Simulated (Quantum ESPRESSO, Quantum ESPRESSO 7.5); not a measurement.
## Si/GaP(110) interfaces, stepped through the in-plane cubic lattice constant

What law, if any, do the results for Si/GaP(110) interfaces follow against the in-plane cubic lattice constant?

Main program and level: Quantum ESPRESSO 7.5; plane-wave DFT, LDA, GBRV ultrasoft pseudopotentials.

## (1) Set-up

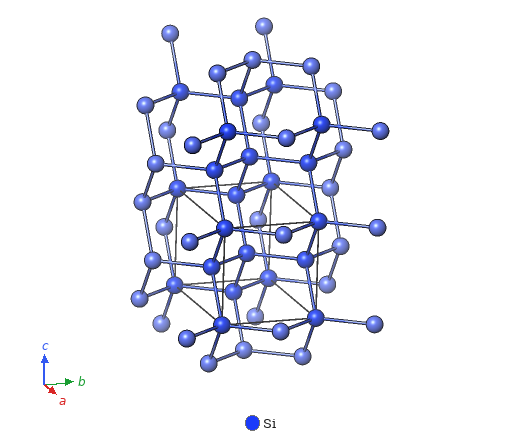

The starting structure, seen from the side, with the c axis up (silicon blue). 1×1×2 cells are drawn. Some periodic images of atoms are drawn too.

Set-up: Each bulk cell keeps the common in-plane lattice and relaxes along the normal and in its atoms; the superlattice is stacked from these relaxed cells and held, so that both halves are the crystals whose edges are computed. Edges are hung on the mean electrostatic potential over one period in the middle of each half. Fermi-Dirac smearing of 0.002 Ry; edges are taken by band count, which loses its meaning where this level closes a crystal's gap.

Members 5.366, 5.383, 5.4 and 5.417 took the same steps and show in the table alone.

## (2) Variable-cell relaxation, 5.332 Å

What the set-up leaves free in this member is relaxed.

Contents of m0.first.relax.in:

```
&control
  prefix = 'm0.first.relax'
  outdir = './out'
  pseudo_dir = './pseudo'
  nstep = 70
  forc_conv_thr = 0.0004
  calculation = 'vc-relax'
/
&system
  ibrav = 0
  nat = 4
  ntyp = 1
  ecutwfc = 48
  ecutrho = 240
  occupations = 'smearing'
  smearing = 'fd'
  degauss = 0.002
/
&electrons
  conv_thr = 1e-09
  mixing_beta = 0.4
  electron_maxstep = 120
/
&ions
/
&cell
  cell_dofree = 'z'
  press_conv_thr = 0.4
/
ATOMIC_SPECIES
  Si  28.0850  si_lda_v1.uspp.F.UPF
CELL_PARAMETERS angstrom
  5.33200000000000 0.00000000000000 0.00000000000000
  0.00000000000000 3.77029335728667 0.00000000000000
  0.00000000000000 0.00000000000000 3.82270043495296
ATOMIC_POSITIONS crystal
  Si  0.000000000000 0.000000000000 0.000000000000
  Si  0.250000000000 0.500000000000 0.000000000000
  Si  0.500000000000 0.500000000000 0.500000000000
  Si  0.750000000000 0.000000000000 0.500000000000
K_POINTS automatic
  3 4 4 0 0 0
```

On the command line:

```sh
> OMP_NUM_THREADS=1 mpirun -n 4 pw.x -nk 2 -in m0.first.relax.in > m0.first.relax.out
```

Log:

```text
Program PWSCF v.7.5 starts
[citation notice left out]

     Parallel version (MPI & OpenMP), running on       4 processor cores
     Number of MPI processes:                 4
     Threads/MPI process:                     1

     MPI processes distributed on     1 nodes
[...]
Current dimensions of program PWSCF are:
     Max number of different atomic species (ntypx) = 10
     Max number of k-points (npk) =  40000
     Max angular momentum in pseudopotentials (lmaxx) =  4
     Found identity + ( -0.5000 -0.5000 -0.5000) symmetry
     This is a supercell, fractional translations are disabled
     Message from routine setup:
     using ibrav=0 with symmetry is DISCOURAGED, use correct ibrav instead

     K-points division:     npool     =       2
     R & G space division:  proc/nbgrp/npool/nimage =       2
     Subspace diagonalization in iterative solution of the eigenvalue problem:
     a serial algorithm will be used

     Parallelization info
     --------------------
     sticks:   dense  smooth     PW     G-vecs:    dense   smooth      PW
     Min         687     551    164                16302    11662    1912
     Max         688     552    165                16303    11663    1913
     Sum        1375    1103    329                32605    23325    3825

     Using Slab Decomposition

     bravais-lattice index     =            0
     lattice parameter (alat)  =      10.0760  a.u.
     unit-cell volume          =     518.5996 (a.u.)^3
     number of atoms/cell      =            4
     number of atomic types    =            1
     number of electrons       =        16.00
     number of Kohn-Sham states=           12
     kinetic-energy cutoff     =      48.0000  Ry
     charge density cutoff     =     240.0000  Ry
     scf convergence threshold =      1.0E-09
     mixing beta               =       0.4000
     number of iterations used =            8  plain     mixing
     energy convergence thresh.=      1.0E-04
     force convergence thresh. =      4.0E-04
     press convergence thresh. =      4.0E-01
     Exchange-correlation= SLA  PZ   NOGX NOGC
                           (   1   1   0   0   0   0   0)
     nstep                     =           70

     celldm(1)=  10.076020  celldm(2)=   0.000000  celldm(3)=   0.000000
     celldm(4)=   0.000000  celldm(5)=   0.000000  celldm(6)=   0.000000

     crystal axes: (cart. coord. in units of alat)
               a(1) = (   1.000000   0.000000   0.000000 )
               a(2) = (   0.000000   0.707107   0.000000 )
               a(3) = (   0.000000   0.000000   0.716936 )

     reciprocal axes: (cart. coord. in units 2 pi/alat)
               b(1) = (  1.000000  0.000000  0.000000 )
               b(2) = (  0.000000  1.414214  0.000000 )
               b(3) = (  0.000000  0.000000  1.394825 )

     PseudoPot. # 1 for Si read from file:
     ./pseudo/si_lda_v1.uspp.F.UPF
     Pseudo is Ultrasoft + core correction, Zval =  4.0
     Generated by new atomic code, or converted to UPF format
     Using radial grid of  899 points,  6 beta functions with:
                l(1) =   0
                l(2) =   0
                l(3) =   1
                l(4) =   1
                l(5) =   2
                l(6) =   2
     Q(r) pseudized with  8 coefficients,  rinner =    0.900   0.900   0.900
                                                       0.900   0.900

     atomic species   valence    mass     pseudopotential
     Si                4.00    28.08500     Si( 1.00)

      4 Sym. Ops. (no inversion) found

   Cartesian axes

     site n.     atom                  positions (alat units)
         1        Si     tau(   1) = (   0.0000000   0.0000000   0.0000000  )
         2        Si     tau(   2) = (   0.2500000   0.3535534   0.0000000  )
         3        Si     tau(   3) = (   0.5000000   0.3535534   0.3584678  )
         4        Si     tau(   4) = (   0.7500000   0.0000000   0.3584678  )

     number of k points=    18  Fermi-Dirac smearing, width (Ry)=  0.0020
                       cart. coord. in units 2pi/alat
        k(    1) = (   0.0000000   0.0000000   0.0000000), wk =   0.0416667
        k(    2) = (   0.0000000   0.0000000   0.3487064), wk =   0.0833333
        k(    3) = (   0.0000000   0.0000000  -0.6974127), wk =   0.0416667
        k(    4) = (   0.0000000   0.3535534   0.0000000), wk =   0.0833333
        k(    5) = (   0.0000000   0.3535534   0.3487064), wk =   0.1666667
        k(    6) = (   0.0000000   0.3535534  -0.6974127), wk =   0.0833333
        k(    7) = (   0.0000000  -0.7071068   0.0000000), wk =   0.0416667
        k(    8) = (   0.0000000  -0.7071068   0.3487064), wk =   0.0833333
        k(    9) = (   0.0000000  -0.7071068  -0.6974127), wk =   0.0416667
        k(   10) = (   0.3333333   0.0000000   0.0000000), wk =   0.0833333
[...]
k(   18) = (   0.3333333  -0.7071068  -0.6974127), wk =   0.0833333

     Dense  grid:    32605 G-vectors     FFT dimensions: (  50,  36,  36)

     Smooth grid:    23325 G-vectors     FFT dimensions: (  45,  32,  32)

     Estimated max dynamical RAM per process >      40.78 MB

     Estimated total dynamical RAM >     155.17 MB

     Initial potential from superposition of free atoms

     starting charge      15.9976, renormalised to      16.0000
     Starting wfcs are   16 randomized atomic wfcs

     total cpu time spent up to now is        0.5 secs

     per-process dynamical memory:    18.8 Mb

     Self-consistent Calculation

     iteration #  1     ecut=    48.00 Ry     beta= 0.40
     Davidson diagonalization with overlap
     ethr =  1.00E-02,  avg # of iterations =  3.2

     Threshold (ethr) on eigenvalues was too large:
     Diagonalizing with lowered threshold

     Davidson diagonalization with overlap
     ethr =  7.50E-04,  avg # of iterations =  1.3

     total cpu time spent up to now is        1.1 secs

     total energy              =     -38.51574918 Ry
     estimated scf accuracy    <       0.12781580 Ry

     iteration #  2     ecut=    48.00 Ry     beta= 0.40
[...]
total energy              =     -38.50676470 Ry
     estimated scf accuracy    <       0.03396854 Ry

     iteration #  3     ecut=    48.00 Ry     beta= 0.40
[...]
total energy              =     -38.50951150 Ry
     estimated scf accuracy    <       0.00064884 Ry

     iteration #  4     ecut=    48.00 Ry     beta= 0.40
[...]
total energy              =     -38.50978287 Ry
[...]
0.000000000   3.770293357   0.000000000
   0.000000000   0.000000000   3.847655513

ATOMIC_POSITIONS (crystal)
Si              -0.0012622817        0.0000000000        0.0000000000
Si               0.2512622830        0.5000000000        0.0000000000
Si               0.4987377112        0.5000000000        0.5000000000
Si               0.7512622875        0.0000000000        0.5000000000

[...]
NEW-OLD atomic charge density approx. for the potential
     New effective cutoffs (rho, wfc):  239.92   47.98

     total cpu time spent up to now is        5.3 secs

     per-process dynamical memory:    46.1 Mb

     Self-consistent Calculation

     iteration #  1     ecut=    48.00 Ry     beta= 0.40
     Davidson diagonalization with overlap
     ethr =  1.00E-06,  avg # of iterations =  3.2

     Threshold (ethr) on eigenvalues was too large:
     Diagonalizing with lowered threshold

     Davidson diagonalization with overlap
     ethr =  4.47E-08,  avg # of iterations =  2.8

     total cpu time spent up to now is        5.8 secs

     total energy              =     -38.51023675 Ry
     estimated scf accuracy    <       0.00000661 Ry

[...]
iteration #  6     ecut=    48.00 Ry     beta= 0.40
[...]
End of self-consistent calculation

[...]
the Fermi energy is     6.5921 ev

!    total energy              =     -38.51023698 Ry
     estimated scf accuracy    <          3.7E-12 Ry
     smearing contrib. (-TS)   =      -0.00000975 Ry
     internal energy E=F+TS    =     -38.51022723 Ry

     The total energy is F=E-TS. E is the sum of the following terms:
     one-electron contribution =      10.62355965 Ry
     hartree contribution      =       2.18461289 Ry
     xc contribution           =     -17.33304707 Ry
     ewald contribution        =     -33.98535270 Ry

     convergence has been achieved in   6 iterations

     Forces acting on atoms (cartesian axes, Ry/au):

     atom    1 type  1   force =    -0.00116556    0.00000000    0.00000000
     atom    2 type  1   force =     0.00116556    0.00000000    0.00000000
     atom    3 type  1   force =    -0.00116554    0.00000000    0.00000000
     atom    4 type  1   force =     0.00116554    0.00000000    0.00000000

     Total force =     0.002331     Total SCF correction =     0.000001

     Computing stress (Cartesian axis) and pressure

          total   stress  (Ry/bohr**3)                   (kbar)     P=       20.48
   0.00010418   0.00000000   0.00000000           15.32        0.00        0.00
   0.00000000   0.00027182   0.00000000            0.00       39.99        0.00
   0.00000000   0.00000000   0.00004170            0.00        0.00        6.13

     Energy error            =      1.9E-04 Ry
     Gradient error          =      1.2E-03 Ry/Bohr
     Cell gradient error     =      6.1E+00 kbar

     number of scf cycles    =   3
     number of bfgs steps    =   2

     enthalpy           old  =     -38.5100467589 Ry
     enthalpy           new  =     -38.5102369818 Ry

     CASE: enthalpy          _new < enthalpy          _old

     new trust radius        =       0.0155017264 bohr
     new conv_thr            =            1.9E-11 Ry

     new unit-cell volume =    523.75589 a.u.^3 (    77.61262 Ang^3 )
     density =      2.40354 g/cm^3

CELL_PARAMETERS (angstrom)
   5.332000000   0.000000000   0.000000000
   0.000000000   3.770293357   0.000000000
   0.000000000   0.000000000   3.860708720

ATOMIC_POSITIONS (crystal)
Si              -0.0017431935        0.0000000000        0.0000000000
Si               0.2517431958        0.5000000000        0.0000000000
Si               0.4982568004        0.5000000000        0.5000000000
Si               0.7517431973        0.0000000000        0.5000000000

[...]
NEW-OLD atomic charge density approx. for the potential
     New effective cutoffs (rho, wfc):  239.92   47.98

     total cpu time spent up to now is        7.6 secs

     per-process dynamical memory:    46.1 Mb

[...]
!    total energy              =     -38.51028694 Ry
[...]
Total force =     0.000376     Total SCF correction =     0.000001
[...]
number of bfgs steps    =   3
[...]
new trust radius        =       0.0009792056 bohr
[...]
!    total energy              =     -38.51028725 Ry
[...]
Total force =     0.000176     Total SCF correction =     0.000001
[...]
Self-consistent Calculation

     iteration #  1     ecut=    48.00 Ry     beta= 0.40
     Davidson diagonalization with overlap
     c_bands:  1 eigenvalues not converged
     ethr =  1.00E-06,  avg # of iterations = 14.4

     total cpu time spent up to now is       12.9 secs

     total energy              =     -38.51634234 Ry
     estimated scf accuracy    <       0.12807065 Ry

[...]
iteration # 13     ecut=    48.00 Ry     beta= 0.40
[...]
End of self-consistent calculation

          k = 0.0000 0.0000 0.0000 (  2933 PWs)   bands (ev):

    -5.8321  -1.5702  -1.4825   3.1937   3.5147   6.2121   6.3997   6.4436
     6.6447   7.0090   8.7693   8.8012

          k = 0.0000 0.0000 0.3452 (  2934 PWs)   bands (ev):

    -5.2956  -2.0480  -0.9016   1.8318   3.5688   3.9391   4.6350   6.1164
     7.5052   9.5395   9.5915   9.7876

          k = 0.0000 0.0000-0.6904 (  2924 PWs)   bands (ev):

    -3.7942  -3.7942   0.8177   0.8177   2.4683   2.4683   5.0397   5.0397
     8.7847   8.7847  11.2321  11.2321

          k = 0.0000 0.3536 0.0000 (  2946 PWs)   bands (ev):

    -5.2650  -1.8854  -0.9614   1.9139   3.6468   3.7149   4.7458   5.9168
     7.1717   9.2017   9.3515   9.6826

          k = 0.0000 0.3536 0.3452 (  2932 PWs)   bands (ev):

    -4.7278  -1.4513  -1.3160   2.3105   2.3652   2.7955   4.4095   4.4334
     7.3975   9.3708  10.3025  10.6285

          k = 0.0000 0.3536-0.6904 (  2942 PWs)   bands (ev):

    -3.2210  -3.2210   0.3499   0.3499   2.8895   2.8895   3.4858   3.4858
     8.2585   8.2585   8.9694   8.9694

[...]
the Fermi energy is     6.5467 ev

!    total energy              =     -38.51028795 Ry
     estimated scf accuracy    <          3.3E-12 Ry
     smearing contrib. (-TS)   =      -0.00002148 Ry
     internal energy E=F+TS    =     -38.51026647 Ry

     The total energy is F=E-TS. E is the sum of the following terms:
     one-electron contribution =      10.56884406 Ry
     hartree contribution      =       2.18994546 Ry
     xc contribution           =     -17.32355356 Ry
     ewald contribution        =     -33.94550243 Ry

     convergence has been achieved in  13 iterations

     Forces acting on atoms (cartesian axes, Ry/au):

     atom    1 type  1   force =     0.00008762    0.00000000    0.00000000
     atom    2 type  1   force =    -0.00008763    0.00000000    0.00000000
     atom    3 type  1   force =     0.00008762    0.00000000    0.00000000
     atom    4 type  1   force =    -0.00008761    0.00000000    0.00000000

     Total force =     0.000175     Total SCF correction =     0.000001

     Computing stress (Cartesian axis) and pressure

          total   stress  (Ry/bohr**3)                   (kbar)     P=       16.59
   0.00008485   0.00000000   0.00000000           12.48        0.00        0.00
   0.00000000   0.00025244   0.00000000            0.00       37.14        0.00
   0.00000000   0.00000000   0.00000098            0.00        0.00        0.14

[...]
=------------------------------------------------------------------------------=
   JOB DONE.
=------------------------------------------------------------------------------=
```

The job ended after 18 s (4 MPI ranks of Arm Neoverse V1, shared host; peak memory 0.31 GiB).

Step by step:

```csv
step,energy less that of the first step (eV),largest force (eV/Å),volume (Å³)
1,0.0000,0.1521,76.85
2,-0.0032,0.0903,77.05
3,-0.0058,0.0300,77.35
4,-0.0065,0.0048,77.61
5,-0.0065,0.0023,77.63
6,-0.0065,0.0023,77.63
```

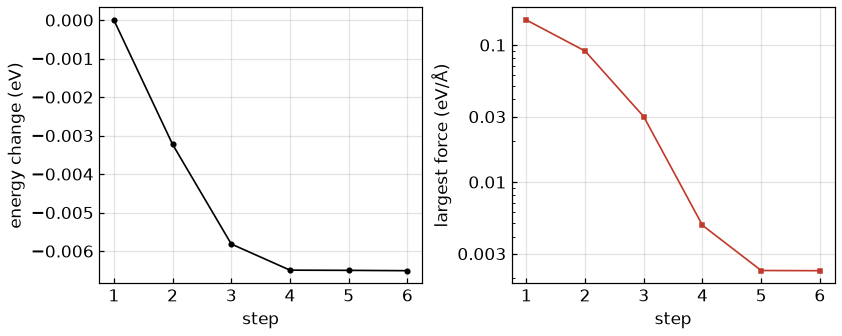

Energy and largest force along the relaxation.

```csv
cell as run,before,after,change
a (Å),5.332,5.332,+0.0 %
b (Å),3.770,3.770,-0.0 %
c (Å),3.823,3.862,+1.0 %
volume (Å³/atom),19.21,19.41,+1.0 %
```

Final coordinates:

```xyz
4
Lattice="5.3320 0.0000 0.0000 0.0000 3.7703 0.0000 0.0000 0.0000 3.8615" Properties=species:S:1:pos:R:3 pbc="T T T"
Si   -0.0093    0.0000    0.0000
Si    1.3423    1.8851    0.0000
Si    2.6567    1.8851    1.9308
Si    4.0083    0.0000    1.9308
```

 The last row is no step: it is a fresh SCF in the final cell with a new plane-wave basis, -0 meV from the row before.

This step gave:

* free energy: -523.9592 eV
* energy at zero smearing: -523.9590 eV
* Fermi energy: 6.547 eV

[end of part 1 of 10]

[Logs are printed without paths, hosts, clocks, repeated set-up lines and the standing remarks that a program may print on its own settings, such as how far it seeks lower states.]

[Hosts, paths, dates, database ids (printed as entryN), source tags and the programs' standing remarks are cut or masked in the printed files.]

[Maps of the electrostatic potential energy from the unnamed code leave out the sawtooth potential of an applied field or a dipole correction, so their vacuum need not be flat; planar profiles and work functions include it.]
